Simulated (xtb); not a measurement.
# GFN-FF run of SnClF3 (SMILES [F][Sn]([F])([F])[Cl])

What is the energy change on altering one bond length of SnClF3 at GFN-FF? 

The results are computed with xtb 6.7.1.

12 further runs of the same task are left out: 12 set aside as unsound or not needed.

### 1 The system as given

SnClF3: 5 atoms, total charge 0, spin state singlet. As SMILES, `[F][Sn]([F])([F])[Cl]`. Geometry: a GFN2-xTB relaxation, a rough one for these elements and not checked as a minimum.

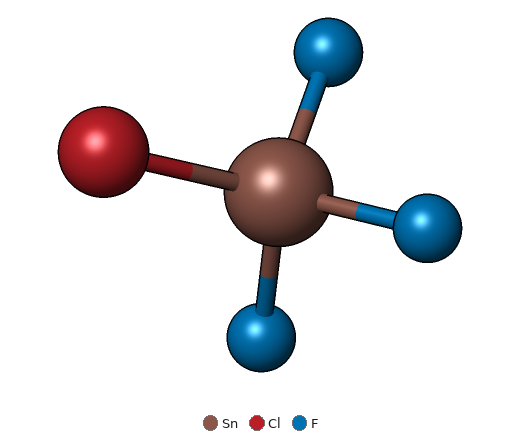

The structure, seen from a chosen angle (tin brown, chlorine red, fluorine blue).

### 2 Energy and forces at GFN-FF

coord

```
$coord angs
     0.0001300    -0.0000900     0.0159600  Sn
     0.0120800    -0.0195500     2.2699000  Cl
     1.7825100     0.0104200    -0.7722900  F
    -0.9017700     1.5528400    -0.7436700  F
    -0.8929500    -1.5436200    -0.7699100  F
$end
```

The run is started by

```console
$ xtb --grad --gfnff -- coord | tee run.log
```

Log:

```text
* xtb version 6.7.1
[...]
         ::                     SUMMARY                     ::
         :::::::::::::::::::::::::::::::::::::::::::::::::::::
         :: total energy              -0.250758022219 Eh    ::
         :: gradient norm              0.063452938310 Eh/a0 ::
         ::.................................................::
         :: bond energy               -0.201939065534 Eh    ::
         :: angle energy               0.000898587339 Eh    ::
         :: torsion energy             0.000000000000 Eh    ::
         :: repulsion energy           0.031442130058 Eh    ::
         :: electrostat energy        -0.079273363629 Eh    ::
         :: dispersion energy         -0.001886310453 Eh    ::
         :: HB energy                  0.000000000000 Eh    ::
         :: XB energy                  0.000000000000 Eh    ::
         :: bonded atm energy          0.000000000000 Eh    ::
         :: external energy            0.000000000000 Eh    ::
         :: add. restraining           0.000000000000 Eh    ::
         :: total charge               0.000000000000 e     ::
[...]
molecular dipole:
                 x           y           z       tot (Debye)
 q only:        0.005      -0.008       0.997       2.534
           -------------------------------------------------
          | TOTAL ENERGY               -0.250758022219 Eh   |
          | GRADIENT NORM               0.063452938310 Eh/α |
           -------------------------------------------------
########################################################################
[WARNING] Runtime exception occurred
-1- gfnff_setup: Could not read topology file.
########################################################################
[...]
```

Standard error:

```text
normal termination of xtb
```

Wall time 0.018 s (1 thread of Arm Neoverse N1, shared host).

### 3 The distorted shape

xcontrol

```
$chrg 0
$spin 0
$end
```

coord

```
$coord
      0.255925609058     -0.440410121975      0.245507548933  sn
      0.278507836247     -0.477184192360      4.504836850272  cl
      3.624135659069     -0.420549100405     -1.244069068803  f
     -1.704098327404      2.934442315364     -1.405332627100  f
     -1.431750998323     -3.357259087118     -1.239571520627  f
$end
```

The run is started by

```console
$ xtb coord --grad -I xcontrol --gff | tee out.txt
```

Log:

```text
* xtb version 6.7.1
[...]
         ::                     SUMMARY                     ::
         :::::::::::::::::::::::::::::::::::::::::::::::::::::
         :: total energy              -0.227988512908 Eh    ::
         :: gradient norm              0.096645610551 Eh/a0 ::
         ::.................................................::
         :: bond energy               -0.176438881655 Eh    ::
         :: angle energy               0.000781623940 Eh    ::
         :: torsion energy             0.000000000000 Eh    ::
         :: repulsion energy           0.026541033521 Eh    ::
         :: electrostat energy        -0.077009125303 Eh    ::
         :: dispersion energy         -0.001863163411 Eh    ::
         :: HB energy                  0.000000000000 Eh    ::
         :: XB energy                  0.000000000000 Eh    ::
         :: bonded atm energy          0.000000000000 Eh    ::
         :: external energy            0.000000000000 Eh    ::
         :: add. restraining           0.000000000000 Eh    ::
         :: total charge               0.000000000000 e     ::
[...]
molecular dipole:
                 x           y           z       tot (Debye)
 q only:       -0.001       0.003       0.988       2.511
           -------------------------------------------------
          | TOTAL ENERGY               -0.227988512908 Eh   |
          | GRADIENT NORM               0.096645610551 Eh/α |
           -------------------------------------------------
########################################################################
[WARNING] Runtime exception occurred
-1- gfnff_setup: Could not read topology file.
########################################################################
[...]
```

Standard error:

```text
normal termination of xtb
```

Run time: 0.018 s. Hardware: 1 thread of Arm Neoverse N1, shared host.

### 4 Outcome

Level: GFN-FF.

```
                                                          quantity         value
                       first shape: steric energy (arbitrary zero)   -0.25076 Eh
                  first shape: dipole moment (from atomic charges)        2.53 D
                                    first shape: dispersion energy  -4.95 kJ/mol
                             first shape: largest force on an atom    2.678 eV/Å
                   distorted shape: steric energy (arbitrary zero)   -0.22799 Eh
              distorted shape: dipole moment (from atomic charges)        2.51 D
                                distorted shape: dispersion energy  -4.89 kJ/mol
                         distorted shape: largest force on an atom    3.810 eV/Å
energy change with the Sn1–F4 bond stretched from 1.950 to 2.242 Å      0.620 eV
```

With the Sn1–F4 bond stretched from 1.950 to 2.242 Å the energy rises by 0.62 eV (59.8 kJ/mol). The first shape isn't relaxed at this level, so the change isn't measured from a minimum. The largest force (first shape) is 2.68 eV/Å: the shape isn't a stationary point for this species at this level.
